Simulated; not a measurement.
## Geometry relaxation of CmAs

CmAs (P4₂/mmc, 4 atoms in the cell), computed with DFT PBEsol, scalar-relativistic, plane waves, PAW, spin-polarised.

The structure was built on a prototype by a generator; it need not be a known phase. It belongs to a series of runs on one base structure; here: volume 34.707 Å³/atom. Figures and captions count atoms from 1; the log counts them from 0 in places.

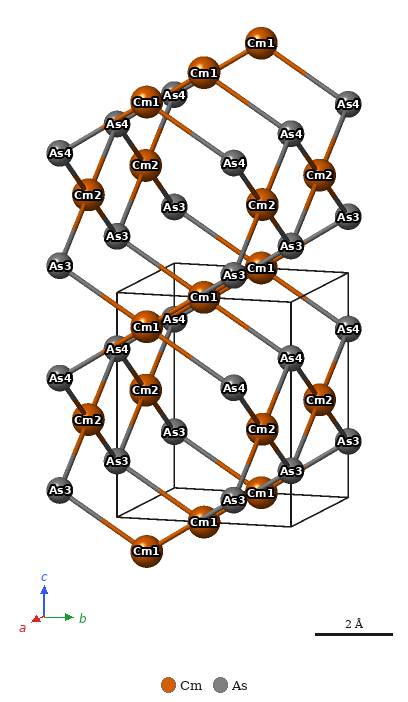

*The starting structure (ball-and-stick view of the cell of the calculation, repeated 2 × 1 × 2, seen slightly off an axis; atoms are numbered from 1 in the order of the input).*

The input:
```yaml
crystal:
  lattice:
    - [4.8132327261, 0.0, 0.0]
    - [0.0, 4.8132327261, 0.0]
    - [0.0, 0.0, 5.9924860235]
  atoms:
    - { symbol: Cm, position: [0.0, 0.5, 0.0], spin: 7.3 }
    - { symbol: Cm, position: [0.5, 0.0, 0.5], spin: 7.3 }
    - { symbol: As, position: [0.0, 0.0, 0.25] }
    - { symbol: As, position: [0.0, 0.0, 0.75] }
basis:
  ecutwfc: 420
  ecutrho_ratio: 4
kpoints:
  mp_grid: { grid: [4, 4, 4] }
hamiltonian:
  xc: pbesol
scf:
  occupations: { method: gaussian, width: 0.05 }
output:
  forces: true
  stress: true
  eigenvalues: true
  populations: true
magnetization:
  spin_polarized: true
relax:
  f_tol: 0.04
  max_steps: 40
  cell: { stress_tol: 0.4, fix: [volume] }
```

Machine: 4 threads of an Arm (aarch64) CPU, shared host.

The program's output:
```
Cm: projections on atomic orbitals take those of the free atom [Xe 4f14 5d10] 5f7 6s2 6p6 6d1 7s2, of charge +0.00 (hamiltonian.pseudopotentials.projection_atoms); the dataset's partial waves leave at most 1.5e-4 of an orbital's norm unspanned inside its sphere
Engine: dft, aarch64-unknown-linux-gnu
Pseudopotentials: kind: paw
Pseudopotential: Cm, paw, valence charge 18, recommended cutoff 420 eV (normal), Cm.paw
Pseudopotential: As, paw, valence charge 15, recommended cutoff 420 eV (normal), As.paw
Functional definition: PBEsol
  exchange = pbesol_x
  correlation = pbesol_c
Crystal: 4 atoms, lattice volume = 138.829 Å³
Basis set: ecut = 420 eV, 2681 PW (Γ), exchange–correlation on 72×72×90 points (8 copies of the dense FFT grid, shifted against one another)
Bands: 49, of which v1, the nominal top of the filled ones, is band 33 counted from 1 (32 counted from 0)
Symmetry: 16 space group operations
Space group: P42/mmc (ITA 131), of the structure as read, at distance tolerance 5.2e-5 Å
Magnetic group: BNS 131.435 (UNI 1095), of the structure as read, at distance tolerance 5.2e-5 Å
k-points: 18 of 64
Non-local potential: Cm, projectors of the file, l = 0: 3, l = 1: 2, l = 2: 2, l = 3: 3
Non-local potential: As, projectors of the file, l = 0: 2, l = 1: 2, l = 2: 3, l = 3: 1
PAW form: soft (Blöchl's): semilocal exchange-correlation on the pseudo side does not see the compensation charge
PAW frozen core: Cm, regenerated for the run's functional, and the local potential with it (the file was generated under x = pbe(κ = 0.804, μ = 0.2195149727645171), c = pbe(β = 0.06672455060314922))
PAW frozen core: As, regenerated for the run's functional, and the local potential with it (the file was generated under x = pbe(κ = 0.804, μ = 0.2195149727645171), c = pbe(β = 0.06672455060314922))
PAW one-centre angular grid: Cm, 590 points (default); XC on 64 Gauss nodes
PAW one-centre angular grid: As, 590 points (default); XC on 64 Gauss nodes
Initial density: superposition of atomic densities (chi_scale 0.1, normalization cell, long waves kept (reshape's long-wave potential 0.01 eV rms))
Starting moments: Σ|m| = 14.6 μB on 2 of 4 sites
Initial wavefunctions: pseudopotential atomic-orbital guess
Functional: x = pbesol(κ = 0.804, μ = 0.12345679012345678), c = pbesol(β = 0.046)
SCF iter   1: F=—  HF=-41615.743118 eV  |F-HF|=—  |Δ(HF+E_count)|=         —  Δρ=2.47e-2 (↑2.47e-2 ↓2.34e-2)  dr2=4.62e0  dr2_m=2.83e-2  M=14.207 μB ∫|m|=14.430 μB  β_m=0.30  ethr=3.10e-3  ⟨swp⟩=6.1  Hψ=6283  notcnv=0  defer=3
Mixer restart at iter 1: flushing history
preconditioner: auto → Kerker (q_TF=auto, 2.410 Å⁻¹)  [metal: Δε(μ)=0.019 eV  Ē_g=5.406 eV  σ=0.050 eV  W_gap=0.21  n_scr=28 (ndim 8)  ℏωp=17.3 eV  f_vac=0.014  D(μ)=5.57/eV (n_scr^D=40)]
spin=Collinear: Kerker preconditioning applied to the charge; magnetization (m = ρ↑ − ρ↓) channel mixes plain (no charge-response kernel on spin).
SCF iter   2: F=—  HF=-41615.296096 eV  |F-HF|=—  |Δ(HF+E_count)|=   4.47e-1  Δρ=1.78e-2 (↑1.55e-2 ↓1.78e-2)  dr2=2.23e0  dr2_m=1.82e-2  M=14.097 μB ∫|m|=14.339 μB  β_m=0.55  ethr=3.10e-3  ⟨swp⟩=2.2  Hψ=2844  notcnv=0  defer=137
SCF iter   3: F=—  HF=-41614.890513 eV  |F-HF|=—  |Δ(HF+E_count)|=   4.06e-1  Δρ=6.49e-3 (↑5.04e-3 ↓6.49e-3)  dr2=3.01e-1  dr2_m=6.76e-3  M=14.029 μB ∫|m|=14.265 μB  β_m=0.69  ethr=3.10e-3  ⟨swp⟩=2.5  Hψ=2766  notcnv=0  defer=143
SCF iter   4: F=—  HF=-41614.795999 eV  |F-HF|=—  |Δ(HF+E_count)|=   9.45e-2  Δρ=2.07e-3 (↑1.98e-3 ↓2.07e-3)  dr2=4.19e-2  dr2_m=4.71e-4  M=14.101 μB ∫|m|=14.336 μB  β_m=0.78  ethr=4.56e-4  ⟨swp⟩=3.3  Hψ=3396  notcnv=0  defer=150
SCF iter   5: F=—  HF=-41614.812387 eV  |F-HF|=—  |Δ(HF+E_count)|=   1.64e-2  Δρ=1.86e-3 (↑1.21e-3 ↓1.86e-3)  dr2=8.65e-3  dr2_m=8.76e-4  M=14.242 μB ∫|m|=14.474 μB  β_m=0.82  ethr=6.34e-5  ⟨swp⟩=2.0  Hψ=3291  notcnv=0  defer=150
SCF iter   6: F=—  HF=-41614.826415 eV  |F-HF|=—  |Δ(HF+E_count)|=   1.40e-2  Δρ=1.18e-3 (↑7.81e-4 ↓1.18e-3)  dr2=1.71e-3  dr2_m=1.00e-3  M=14.327 μB ∫|m|=14.555 μB  β_m=0.91  ethr=1.31e-5  ⟨swp⟩=2.0  Hψ=3292  notcnv=0  defer=150
SCF iter   7: F=—  HF=-41614.830732 eV  |F-HF|=—  |Δ(HF+E_count)|=   4.32e-3  Δρ=2.85e-4 (↑1.72e-4 ↓2.85e-4)  dr2=2.91e-4  dr2_m=2.55e-5  M=14.384 μB ∫|m|=14.606 μB  β_m=0.96  ethr=2.59e-6  ⟨swp⟩=2.1  Hψ=3238  notcnv=0  defer=150
SCF iter   8: F=—  HF=-41614.831009 eV  |F-HF|=—  |Δ(HF+E_count)|=   2.77e-4  Δρ=9.04e-5 (↑6.99e-5 ↓9.04e-5)  dr2=6.48e-5  dr2_m=7.53e-7  M=14.400 μB ∫|m|=14.620 μB  β_m=0.98  ethr=4.41e-7  ⟨swp⟩=2.0  Hψ=2626  notcnv=0  defer=150
SCF iter   9: F=—  HF=-41614.831037 eV  |F-HF|=—  |Δ(HF+E_count)|=   2.81e-5  Δρ=5.88e-5 (↑3.34e-5 ↓5.88e-5)  dr2=1.55e-5  dr2_m=4.82e-7  M=14.399 μB ∫|m|=14.618 μB  β_m=0.99  ethr=9.82e-8  ⟨swp⟩=2.0  Hψ=2547  notcnv=0  defer=150
SCF iter  10: F=—  HF=-41614.831049 eV  |F-HF|=—  |Δ(HF+E_count)|=   1.18e-5  Δρ=1.76e-5 (↑1.48e-5 ↓1.76e-5)  dr2=4.28e-6  dr2_m=3.37e-8  M=14.396 μB ∫|m|=14.616 μB  β_m=0.99  ethr=2.35e-8  ⟨swp⟩=2.0  Hψ=2686  notcnv=0  defer=150
SCF iter  11: F=—  HF=-41614.831050 eV  |F-HF|=—  |Δ(HF+E_count)|=   3.88e-7  Δρ=4.84e-6 (↑4.84e-6 ↓3.99e-6)  dr2=1.35e-7  dr2_m=5.96e-9  M=14.396 μB ∫|m|=14.615 μB  β_m=1.00  ethr=6.48e-9  ⟨swp⟩=2.0  Hψ=2211  notcnv=0  defer=150
SCF iter  12: F=-41614.831050 eV  HF=-41614.831050 eV  |F-HF|=3.42e-8  |Δ(HF+E_count)|=   2.15e-8  Δρ=4.68e-6 (↑1.91e-6 ↓4.68e-6)  dr2=4.56e-8  dr2_m=9.45e-9  M=14.396 μB ∫|m|=14.615 μB  ethr=1.52e-10  ⟨swp⟩=8.1  Hψ=7528  notcnv=0
SCF 1 converged in 12 iterations: F = -41614.831050 eV  dr2 = 4.56e-8
  greatest PAW one-centre occupation: 0.999 electrons in one spin orbital (limit 2), on the As atom at site 3 (counted from 0), in its partial waves of l = 2
relax step   1: F+E_penalty+E_count = -41614.83104952 eV  Δ(F+E_penalty+E_count) = +0.000e0 eV  max|allowed force component| = 4.337e-18 eV/Å  Δτ_max = 0.0000 Å  P = -0.621 GPa  Ω = 138.829 Å³  fix = [volume]  reactions: volume -0.621 GPa  (12 SCF iters, dr2 threshold 1.00e-7 eV, accepted)
Initial density: handed on by an earlier stage of this run
Starting moments: Σ|m| = 14.6 μB on 2 of 4 sites; this step starts from the density that it was given
Initial wavefunctions: pseudopotential atomic-orbital guess (no wavefunctions were taken with the density)
iter 1 solved again at ethr=2.32e-8 eV; its pass at ethr=3.10e-3 eV (dr2=1.53e-5 eV) is discarded
SCF iter   1: F=—  HF=-41614.831049 eV  |F-HF|=—  |Δ(HF+E_count)|=         —  Δρ=2.21e-6 (↑1.77e-6 ↓2.21e-6)  dr2=1.60e-8  dr2_m=2.55e-9  M=14.396 μB ∫|m|=14.615 μB  β_m=0.65  ethr=2.32e-8  ⟨swp⟩=3.7  Hψ=11272  notcnv=0
preconditioner: auto → Kerker (q_TF=auto, 2.410 Å⁻¹)  [metal: Δε(μ)=0.032 eV  Ē_g=5.623 eV  σ=0.050 eV  W_gap=0.35  n_scr=28 (ndim 8)  ℏωp=17.3 eV  f_vac=0.050  D(μ)=4.23/eV (n_scr^D=28)]
spin=Collinear: Kerker preconditioning applied to the charge; magnetization (m = ρ↑ − ρ↓) channel mixes plain (no charge-response kernel on spin).
SCF iter   2: F=—  HF=-41614.831050 eV  |F-HF|=—  |Δ(HF+E_count)|=   6.58e-7  Δρ=1.65e-6 (↑8.23e-7 ↓1.65e-6)  dr2=1.11e-8  dr2_m=8.49e-10  M=14.396 μB ∫|m|=14.615 μB  β_m=0.49  ethr=2.42e-11  ⟨swp⟩=2.4  Hψ=3009  notcnv=0
SCF iter   3: F=—  HF=-41614.831050 eV  |F-HF|=—  |Δ(HF+E_count)|=   2.28e-9  Δρ=1.25e-6 (↑6.81e-7 ↓1.25e-6)  dr2=6.28e-9  dr2_m=5.93e-10  M=14.396 μB ∫|m|=14.615 μB  β_m=0.75  ethr=1.68e-11  ⟨swp⟩=2.5  Hψ=2743  notcnv=0
SCF iter   4: F=—  HF=-41614.831050 eV  |F-HF|=—  |Δ(HF+E_count)|=   2.22e-9  Δρ=4.25e-7 (↑3.70e-7 ↓4.25e-7)  dr2=1.08e-9  dr2_m=9.38e-11  M=14.396 μB ∫|m|=14.615 μB  β_m=0.86  ethr=9.51e-12  ⟨swp⟩=2.0  Hψ=2420  notcnv=0
SCF iter   5: F=-41614.831050 eV  HF=-41614.831050 eV  |F-HF|=4.37e-11  |Δ(HF+E_count)|=  1.31e-10  Δρ=1.82e-7 (↑1.82e-7 ↓1.21e-7)  dr2=1.70e-10  dr2_m=1.39e-11  M=14.396 μB ∫|m|=14.615 μB  ethr=1.63e-12  ⟨swp⟩=1.5  Hψ=5003  notcnv=0
SCF 2 converged in 5 iterations: F = -41614.831050 eV  dr2 = 1.70e-10
relax step   2: F+E_penalty+E_count = -41614.83104954 eV  Δ(F+E_penalty+E_count) = -2.819e-8 eV  max|allowed force component| = 4.337e-18 eV/Å  Δτ_max = 0.0000 Å  P = -0.621 GPa  Ω = 138.829 Å³  fix = [volume]  reactions: volume -0.621 GPa  stress off target by 1.87e-1 GPa on what of the cell is left free  SCF on the basis re-selected at this cell (its energy is not comparable with the rows above)  (5 SCF iters)
```

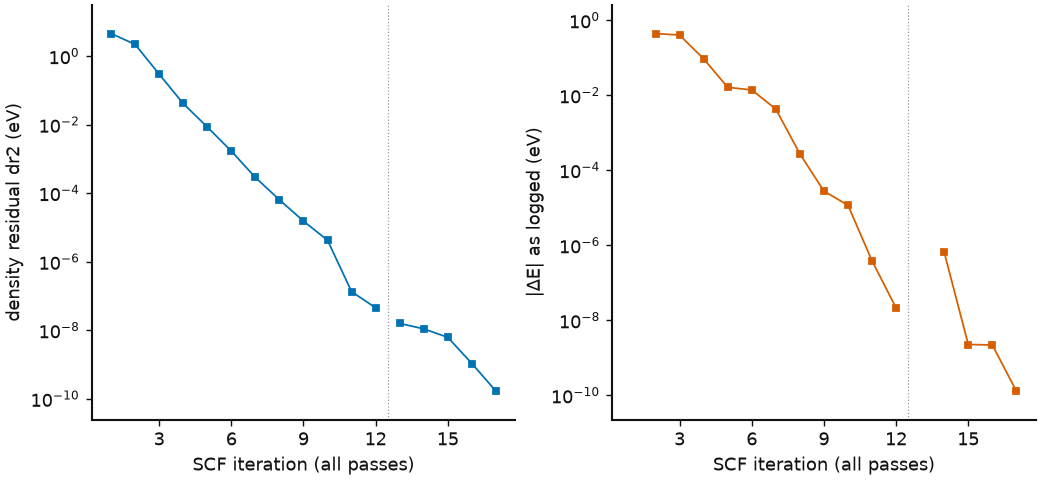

*Convergence of the self-consistent field: density residual dr2 and size of the energy change against the SCF iteration. The dotted lines part the SCF passes of the relaxation: geometry steps, rejected trials and re-solves on a re-selected basis.*

The passes take 12 and 5 iterations.

```
basis re-selected at this cell: Δ(F+E_penalty+E_count) = -2.819e-8 eV, ΔP = -0.000 GPa vs the last step (what re-selecting the basis moved, of the pressure what is left beyond the Pulay correction that the steps carried, after the strain that the cell walked since its last selection, with what the two solves' SCF thresholds leave and, on support functions, any second-order correction that the steps lacked; it is no measure of the basis error at this ecutwfc). This SCF's stress stands 1.87e-1 GPa from its target on what of the cell is left free (relax.cell.stress_tol is 4.00e-1 GPa) and its largest allowed force component is 4.34e-18 eV/Å (relax.f_tol is 4.00e-2 eV/Å): within both
SCF converged after 5 iterations
Magnetization: 14.3958 μB (40.1979 up, 25.8021 down)
Absolute magnetization: 14.6103 μB (∫|ρ↑−ρ↓|, with the PAW one-centre terms)
Spin contamination: 0.1202 ħ² per cell (⟨S²⟩ above its minimum at these occupations)
Per-site moments (μB) at R_I (Å): [(6.594383642058502, 1.1693607714108822), (6.594383642058514, 1.1693607714108827), (-0.042845504573278174, 1.1693607714108827), (-0.04284550457327859, 1.1693607714108822)]
Free energy (F): -41614.831050 eV
Harris-Foulkes:  -41614.831050 eV  (|F-HF|=4.37e-11)
Internal energy: -41614.825758 eV  (E = F + TS)
E sigma→0 (E₀):  -41614.828404 eV
Entropy (-TS):   -0.005291 eV (-1.323 meV/atom)
Fermi energy:    9.095299 eV
--- Per-component energies (eV) ---
  E_band       = -661.450397
  E_kinetic    = 919.718131
  E_local      = -9139.554494  (includes V_loc(G=0)·N_el)
  E_nonlocal   = 240.697977
  E_hartree    = 4180.851793
  E_xc         = -504.230109
  E_vxc        = -538.362252  (∫ρ·V_xc dr)
  E_paw        = -31004.568217  (= ΣΔE_a)
  E_vpaw       = -505.652244  (= ΣTr[D̂ρ^β])
  E_aug_tail   = 0.000017  (compensation charges beyond the density's cutoff)
  E_ewald      = -6310.176990
  E_core_change = 2.436135  (= ΣΔE_core)
  E_smearing   = -0.005291  (= −TS)
  E_closure    = 0.000000  (closes the sum)
  Σ components = -41614.831050   (vs F -41614.831050, Δ=0.00e0)
--- Forces (eV/Å), atoms counted from 1 ---
  atom   1  Cm    -0.00000000    -0.00000000    -0.00000000
  atom   2  Cm    -0.00000000    -0.00000000     0.00000000
  atom   3  As    -0.00000000     0.00000000    -0.00000000
  atom   4  As     0.00000000     0.00000000     0.00000000
  max |Σ_I F_I| component: 4.41e-28 eV/Å
--- Stress (GPa, compression-positive) ---
       -0.714244       0.000000       0.000000
        0.000000      -0.714244      -0.000000
        0.000000      -0.000000      -0.433280
  P = ⅓ Tr σ = -0.6206 GPa (-6.206 kbar)
--- Band table (eV; the first three rows and the last of 36) ---
  k-point 0 ↑: bands = ["-42.9466", "-42.9445", "-26.0008", "-25.9699", "-25.9699", "-25.9645", "-25.9570", "-25.9570", "-25.8762", "-25.8754", "-25.8665", "-25.8654", "-13.0657", "-13.0657", "-12.9993", "-12.9267", "-12.9267", "-12.8635", "-2.6788", "0.0876", "3.8185", "5.6900", "5.6900", "5.9157", "5.9240", "5.9240", "5.9396", "5.9502", "6.0220", "6.0220", "6.0324", "6.0759", "6.1097", "6.1097", "6.4110", "6.5572", "6.5572", "6.8362", "8.0771", "8.0771", "9.2423", "10.4319", "11.3161", "11.3815", "11.9055", "11.9055", "12.1017", "12.7830", "13.0900"]
  k-point 1 ↑: bands = ["-42.9463", "-42.9448", "-25.9955", "-25.9698", "-25.9681", "-25.9681", "-25.9588", "-25.9588", "-25.8761", "-25.8755", "-25.8663", "-25.8655", "-13.0623", "-13.0623", "-12.9810", "-12.9300", "-12.9300", "-12.8851", "-2.4118", "-0.5936", "4.7403", "5.6656", "5.6656", "5.8939", "5.8939", "5.9145", "5.9204", "5.9663", "5.9911", "6.0048", "6.0048", "6.0548", "6.0885", "6.0885", "6.5687", "6.5885", "6.5885", "7.1567", "8.1529", "8.1529", "9.0287", "10.1210", "10.6265", "10.7667", "11.7827", "12.1157", "12.1157", "12.3356", "14.0282"]
  k-point 2 ↑: bands = ["-42.9455", "-42.9455", "-25.9827", "-25.9827", "-25.9647", "-25.9647", "-25.9623", "-25.9623", "-25.8758", "-25.8758", "-25.8659", "-25.8659", "-13.0587", "-13.0587", "-12.9347", "-12.9347", "-12.9336", "-12.9336", "-1.6565", "-1.6565", "5.6327", "5.6327", "5.7614", "5.7614", "5.8654", "5.8654", "5.9237", "5.9237", "5.9954", "5.9954", "6.0081", "6.0081", "6.0798", "6.0798", "6.6104", "6.6104", "7.7400", "7.7400", "8.0679", "8.0679", "8.2197", "8.2197", "11.1479", "11.1479", "11.4492", "11.4492", "12.4539", "12.4539", "14.4992"]
  k-point 17 ↓: bands = ["-39.3094", "-39.3094", "-25.9942", "-25.9942", "-25.9724", "-25.9724", "-25.9721", "-25.9721", "-25.8849", "-25.8849", "-25.8744", "-25.8744", "-10.5053", "-10.5053", "-10.3372", "-10.3372", "-10.3013", "-10.3013", "-0.8702", "-0.8702", "6.0646", "6.0646", "6.6445", "6.6445", "7.7333", "7.7333", "9.6280", "9.6280", "9.6414", "9.6414", "9.7545", "9.7545", "9.7592", "9.7592", "9.7706", "9.7706", "9.8711", "9.8711", "10.1471", "10.1471", "10.2782", "10.2782", "12.1687", "12.1687", "13.3311", "13.3311", "14.1245", "14.1245", "14.8776"]
--- Relaxed structure (1 steps of the walk, 1 accepted, 1 SCFs on fresh bases) ---
  F+E_penalty+E_count = -41614.83104954 eV   max|allowed force component| = 4.337e-18 eV/Å   (the final SCF, on the basis selected at the relaxed cell)
  cell:  # Å, volume = 138.8292 Å³
    - [4.8132327261, 0.0, 0.0]
    - [0.0, 4.8132327261, 0.0]
    - [0.0, 0.0, 5.9924860235]
  atoms:
    - { symbol: Cm, position: [0.0, 0.5, 0.0] }
    - { symbol: Cm, position: [0.5, 0.0, 0.5000000000000001] }
    - { symbol: As, position: [0.0, 0.0, 0.25000000000000006] }
    - { symbol: As, position: [0.0, 0.0, 0.7500000000000001] }
--- Löwdin populations: 4 sites ---
  site symbol       q [e]    m [muB]
     0     Cm     17.7358     7.2398
     1     Cm     17.7358     7.2398
     2     As     15.1941    -0.0744
     3     As     15.1941    -0.0744
  spilling = 0.002124 (of n_electrons = 66.000000)
```

File populations.tsv:
```
# site	symbol	l	j	q_up	q_dn
# orbitals = lowdin
# n_electrons = 66.000000
# spilling = 0.002124
# projection_atom_Cm: [Xe 4f14 5d10] 5f7 6s2 6p6 6d1 7s2
0	Cm	0_6S	-	0.985631	0.987679
0	Cm	0_7S	-	0.351674	0.265700
0	Cm	1_6P	-	2.988034	2.979627
0	Cm	2_6D	-	1.201306	0.720745
0	Cm	3_5F	-	6.961151	0.294267
1	Cm	0_6S	-	0.985631	0.987679
1	Cm	0_7S	-	0.351674	0.265700
1	Cm	1_6P	-	2.988034	2.979627
1	Cm	2_6D	-	1.201306	0.720745
1	Cm	3_5F	-	6.961151	0.294267
2	As	0_4S	-	0.782355	0.789190
2	As	1_4P	-	1.778982	1.846801
2	As	2_3D	-	4.998510	4.998264
3	As	0_4S	-	0.782355	0.789190
3	As	1_4P	-	1.778982	1.846801
3	As	2_3D	-	4.998510	4.998264
```

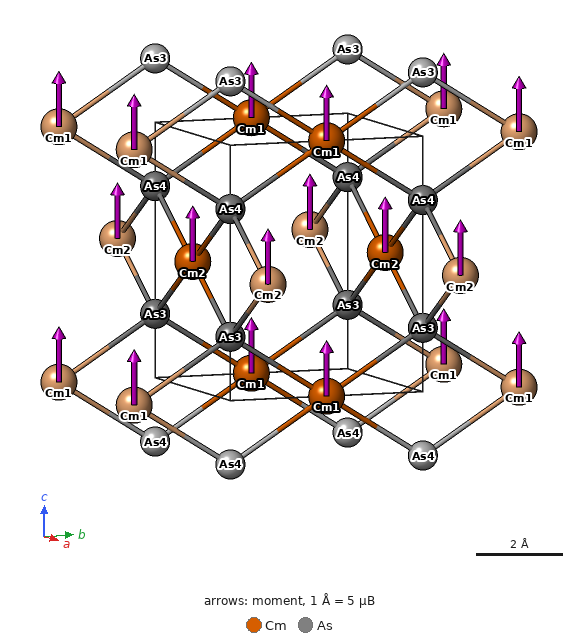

*Magnetic moments of the sites as pink arrows (ball-and-stick view of the cell of the calculation, seen slightly off an axis; neighbours outside the cell are drawn fainter; atoms are numbered from 1 in the order of the input); small moments hardly show. The run is collinear, so the axis drawn is arbitrary.*

Site moments: Cm1, Cm2 (6.59 μB). They are counted near the atoms and needn't add up to the moment of the cell.

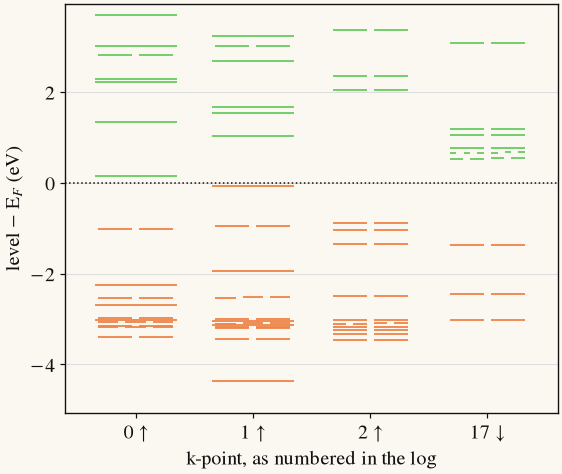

*Kohn–Sham levels near the Fermi level (dotted) at the few k-points that the log prints; levels within 0.02 eV of each other stand side by side.*

The system is metallic on the full mesh.

Summary:

| quantity | value |
| --- | --- |
| outcome | converged |
| space group (tolerance 0.01 Å) | P4₂/mmc (131) |
| electrons treated | 66 |
| free energy | −41614.8310 eV |
| Fermi energy | 9.095 eV |
| gap on the k-point mesh | none (metallic) |
| net moment of the cell | 14.40 μB |
| integrated absolute moment | 14.61 μB |
| pressure | −0.62 GPa |
| final volume | 138.83 Å³ |
| largest force (length of the vector) at the end | under 0.001 eV/Å |
| final cell | a = 4.813 Å, b = 4.813 Å, c = 5.992 Å, α = 90.00°, β = 90.00°, γ = 90.00° |
| wall time | 14 s (CPU time 50 s) |
| peak memory | 0.62 GiB |

The electronic state found may not be the lowest one. Spin–orbit coupling is left out, which matters for Cm.
